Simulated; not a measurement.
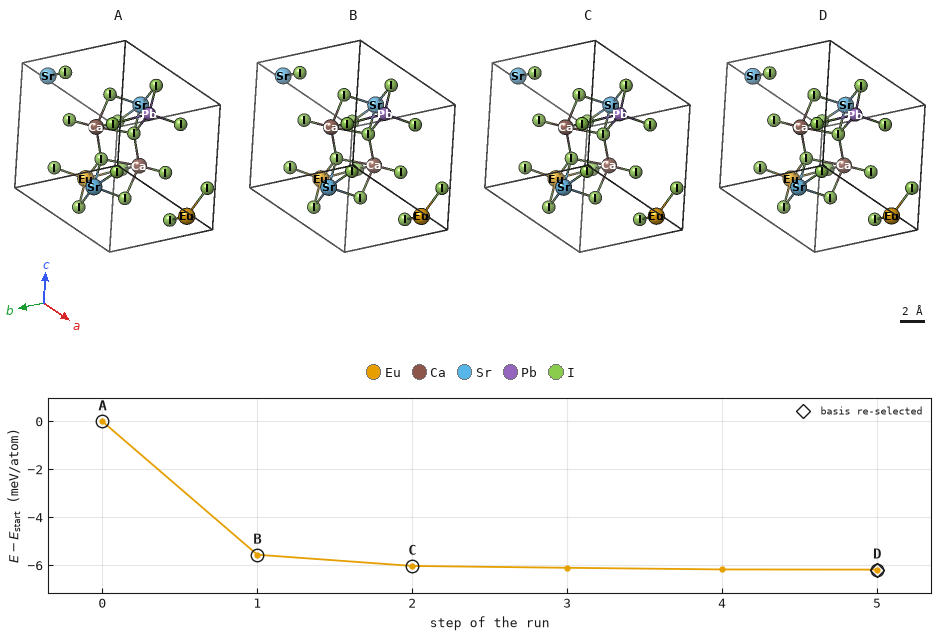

Frames of a relaxation of solid Sr₃Ca₂Eu₂PbI₁₆ (a generated structure, set up in P1), marked on the history of the run. Style: ball-and-stick. Shown: the cell of the calculation, from a free direction.

Level of theory: DFT PBEsol+U, scalar-relativistic, plane waves, PAW.

The input:
```yaml
crystal:
  lattice:
    - [-6.3220682143, 0.0, -7.7723222437]
    - [7.5055953953, 8.0968601215, 0.0582243268]
    - [7.5055953953, -8.0968601215, 0.0582243268]
  atoms:
    - { symbol: Eu, position: [0.8091997037, 0.0756801126, 0.0229601091], spin: 7.0 }
    - { symbol: Ca, position: [0.8082018478, 0.5748234181, 0.516817899] }
    - { symbol: Sr, position: [0.6901844502, 0.481583742, 0.9259098188] }
    - { symbol: Eu, position: [0.6896340494, 0.9774448444, 0.4238158713], spin: 7.0 }
    - { symbol: Ca, position: [0.1897529316, 0.4199638672, 0.4810412795] }
    - { symbol: Sr, position: [0.1914028838, 0.9273143969, 0.981263135] }
    - { symbol: Pb, position: [0.3056652815, 0.0205449517, 0.5743894473] }
    - { symbol: Sr, position: [0.3046117401, 0.5178873712, 0.0780517629] }
    - { symbol: I, position: [0.7133856215, 0.0999834379, 0.7141086835] }
    - { symbol: I, position: [0.7063259687, 0.5965742436, 0.2064613841] }
    - { symbol: I, position: [0.786724456, 0.7914757645, 0.899643445] }
    - { symbol: I, position: [0.7882032177, 0.2919787739, 0.400116692] }
    - { symbol: I, position: [0.2870291364, 0.3982726618, 0.7878357636] }
    - { symbol: I, position: [0.2909175004, 0.9050982418, 0.2936316864] }
    - { symbol: I, position: [0.2115634215, 0.7087109378, 0.6000834449] }
    - { symbol: I, position: [0.2113274963, 0.2095544608, 0.0972582413] }
    - { symbol: I, position: [0.5030466603, 0.3498600141, 0.5787134363] }
    - { symbol: I, position: [0.5040257051, 0.8484368576, 0.0783542521] }
    - { symbol: I, position: [0.9931011393, 0.4197894335, 0.1496181852] }
    - { symbol: I, position: [0.9940015898, 0.923026888, 0.6471382993] }
    - { symbol: I, position: [0.4959225281, 0.1517543226, 0.9222858559] }
    - { symbol: I, position: [0.4959603925, 0.6491773826, 0.4231199666] }
    - { symbol: I, position: [0.0042721021, 0.0800557246, 0.3487749814] }
    - { symbol: I, position: [0.005729087, 0.5766020405, 0.8509856893] }
basis:
  ecutwfc: 420
kpoints:
  mp_grid: { grid: [2, 2, 2] }
hamiltonian:
  xc: pbesol
  hubbard: { sites: [{ species: Eu, l: f, u_eff: 6.0 }] }
scf:
  occupations: { method: gaussian, width: 0.02 }
  lower_state_search: "off"
output:
  forces: true
  stress: true
  eigenvalues: true
  populations: true
  hubbard: { sites: [{ species: Eu, l: f }] }
magnetization:
  spin_polarized: true
relax:
  adjacent_minimum: "off"
  f_tol: 0.03
  max_steps: 45
  cell: { stress_tol: 0.2 }
```

Command:
```bash
dft run input.yaml --threads 8 --pin off --max-ram 14336MiB --backend cpu --events-out ev --progress --plain --runs-dir out
```

**Describe the path.**

The largest move relative to the cell is that of Pb7, 0.14 Å roughly along [3 −1 0]. By element the largest moves are Pb 0.14 Å, I 0.13 Å, Ca 0.07 Å, Sr 0.06 Å, Eu 0.05 Å. The drawn cell changes as follows: a 10.019 → 10.030 Å (+0.1 %), b 11.041 → 11.049 Å (+0.1 %), c 11.041 → 11.037 Å (0.0 %), α 94.3° → 94.2°, β 115.7° → 115.8°; the volume changes by +0.1 %. Near-neighbour distances that change, for instance: Pb7–I9 3.327 → 3.179 Å, Pb7–I20 3.308 → 3.432 Å, Ca2–I24 3.341 → 3.226 Å, Pb7–I23 3.348 → 3.462 Å. Among the angles between lasting bonds that change: Ca2–I15–Pb7 100.5° → 103.9°, Eu1–I23–Pb7 142.9° → 139.9°, Ca5–I23–Pb7 101.4° → 103.9°. The energy falls by 6.2 meV per atom in 4 accepted moves (5 points after the start). Largest force component: 0.26 eV/Å at the start, 0.016 eV/Å at the end. Pressure: 0.02 GPa at the start and 0.01 GPa at the end. At 1 point the geometry stayed and the basis and grid were re-selected for the new cell (energy shift of less than 0.05 meV per atom at most each time). From step 0 to 1: I12 moves most (0.10 Å), energy −5.6 meV per atom. From step 1 to 2: Pb7 moves most (0.04 Å), volume −0.1 %, energy −0.5 meV per atom. From step 2 to 5: Pb7 moves most (0.05 Å), volume +0.2 %, energy −0.2 meV per atom.

```tsv
step	E − E(0), meV/atom	largest force component, eV/Å	pressure, GPa	volume, Å³/atom	note
0	0.00	0.2626	0.02	39.113	
1	-5.56	0.1231	-0.05	39.141	
2	-6.02	0.0584	0.00	39.093	
3	-6.10	0.0428	0.00	39.138	
4	-6.17	0.0156	0.01	39.165	
5	-6.18	0.0156	0.01	39.165	same geometry, new basis
```

Time and hardware: the PBEsol+U cell relaxation behind this (24 atoms in its input) needed 5.3 min of wall time on 8 threads of Arm Neoverse V2, with a peak memory of 8.1 GiB. The host was shared with other jobs. The program was a development build.
